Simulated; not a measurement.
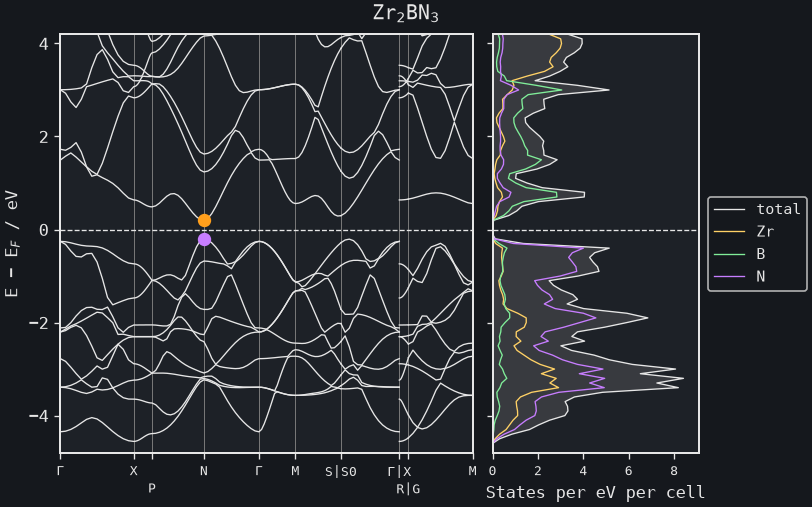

Band structure and density of states of Zr$_{2}$BN$_{3}$, space group I4/mmm (No. 139), 6 atoms in the cell. Computed with an electronic-structure code: DFT PBE, scalar-relativistic, plane waves, PAW, no spin polarisation, 12×12×12 k mesh, Gaussian smearing of 0.02 eV. Energies are counted from the Fermi level. The partial curves are projected on Löwdin-orthogonalised atomic shells.

The bands leave a gap. The gap along this path is 0.39 eV and direct: both edges lie at N. The top valence level at N is a single band, not degenerate (spin aside). The top valence band spans 0.9 eV and the lowest conduction band 1.5 eV. The direct gaps are 1.69 eV at M, 1.75 eV at Γ and 0.39 eV at N.

The structure is an invented one, so it need not be a known or stable phase.

Cost: the PBE single point behind this (6 atoms in its input) took 92 s of wall time on one thread of Intel Xeon 6975P-C (Granite Rapids), with a peak memory of 1.1 GiB. The host was shared with other jobs. The program was a development build.
